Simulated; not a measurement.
**AlCu: a trial structure relaxed**

Where does AlCu go from the start given, CoSn type (P6/mmm, No. 191)?

Program: an electronic-structure code. Level of theory: DFT r2SCAN, scalar-relativistic, plane waves, PAW. These are calculated values, not measurements.

## (1) Starting point

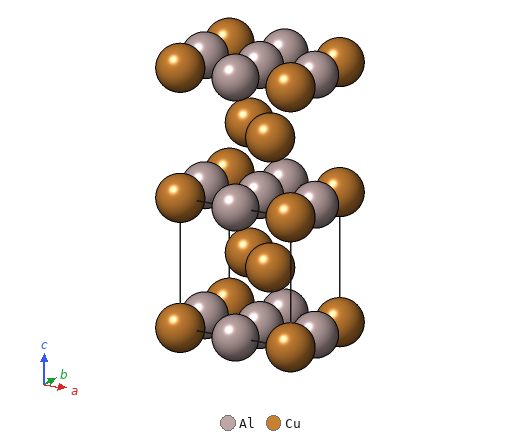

Start, viewed slightly off an axis; aluminium light grey, copper orange. 1×1×2 cells are drawn. Atoms on the faces are drawn again on the opposite ones.

Coordinates:

```cif
data_structure
_symmetry_space_group_name_H-M 'P 1'
_symmetry_Int_Tables_number 1
_cell_length_a 4.8562
_cell_length_b 4.8562
_cell_length_c 3.9181
_cell_angle_alpha 90.000
_cell_angle_beta 90.000
_cell_angle_gamma 120.000
_cell_volume 80.02
loop_
_atom_site_label
_atom_site_type_symbol
_atom_site_fract_x
_atom_site_fract_y
_atom_site_fract_z
_atom_site_occupancy
Al1 Al 0.50000 0.00000 0.00000 1
Al2 Al 0.50000 0.50000 0.00000 1
Al3 Al 0.00000 0.50000 0.00000 1
Cu1 Cu 0.00000 0.00000 0.00000 1
Cu2 Cu 0.33333 0.66667 0.50000 1
Cu3 Cu 0.66667 0.33333 0.50000 1
```

## (2) Probe: one point at the start

input.yaml reads:

```yaml
crystal:
  lattice:
    - [4.8561790726, 0.0, 0.0]
    - [-2.4280895363, 4.2055744422, 0.0]
    - [0.0, 0.0, 3.9180535699]
  atoms:
    - { symbol: Al, position: [0.5, 0.0, 0.0] }
    - { symbol: Al, position: [0.5, 0.5, 0.0] }
    - { symbol: Al, position: [0.0, 0.5, 0.0] }
    - { symbol: Cu, position: [0.0, 0.0, 0.0] }
    - { symbol: Cu, position: [0.3333333333, 0.6666666667, 0.5] }
    - { symbol: Cu, position: [0.6666666667, 0.3333333333, 0.5] }
basis:
  ecutwfc: 500
kpoints:
  mp_grid: { grid: [6, 6, 6] }
hamiltonian:
  xc: r2scan
scf:
  occupations: { method: gaussian, width: 0.1 }
  lower_state_search: "off"
output:
  forces: true
  stress: true
  eigenvalues: true
```

The run is started by

```sh
$ dft run input.yaml --threads 1 --pin off --max-ram 2560MiB --backend cpu --events-out ev --progress --plain --runs-dir out
```

The log of the run, shortened:

```text
Warning: RAYON_NUM_THREADS=1 ignored (pool sized by the plan → 1); use --threads N
[...]
Pseudopotentials: kind: paw
Pseudopotential: Al, paw, valence charge 3, recommended cutoff 500 eV (meta_gga), Al.paw
Pseudopotential: Cu, paw, valence charge 19, recommended cutoff 500 eV (meta_gga), Cu.paw
Functional definition: r2SCAN
[...]
Crystal: 6 atoms, lattice volume = 80.018 Å³
Basis set: ecut = 500 eV, 2025 PW (Γ), exchange–correlation on 144×144×120 points (64 copies of the dense FFT grid, shifted against one another)
Bands: 40, of which v1, the nominal top of the filled ones, is band 33 counted from 1 (32 counted from 0)
Symmetry: 24 space group operations
[...]
SCF converged after 9 iterations
Free energy (F): -21513.025840 eV
[...]
E sigma→0 (E₀):  -21513.017094 eV
Entropy (-TS):   -0.017491 eV (-2.915 meV/atom)
Fermi energy:    12.084589 eV
[...]
--- Forces (eV/Å), atoms counted from 1 ---
  atom   1  Al     0.00000000     0.00000000     0.00000000
  atom   2  Al    -0.00000000     0.00000000     0.00000000
  atom   3  Al    -0.00000000    -0.00000000     0.00000000
  atom   4  Cu     0.00000000     0.00000000     0.00000000
  atom   5  Cu     0.00000000    -0.00000000     0.00000000
  atom   6  Cu    -0.00000000     0.00000000    -0.00000000
[...]
--- Stress (GPa, compression-positive) ---
       27.119340      -0.000000      -0.000000
        0.000000      27.119340       0.000000
       -0.000000       0.000000      21.876954
  P = ⅓ Tr σ = 25.3719 GPa (253.719 kbar)
--- Band table (eV; the first three rows and the last of 28) ---
[...]
```

Wall time 17 s (1 thread of Arm Neoverse V2, shared host); peak memory 0.54 GiB.

Read-out: pressure 25.4 GPa, largest force 0.00 eV/Å, gap on this mesh none (metal). Stress or forces are large, so a loose relaxation on a coarse mesh comes first.

(Part 1 of 3 ends here.)
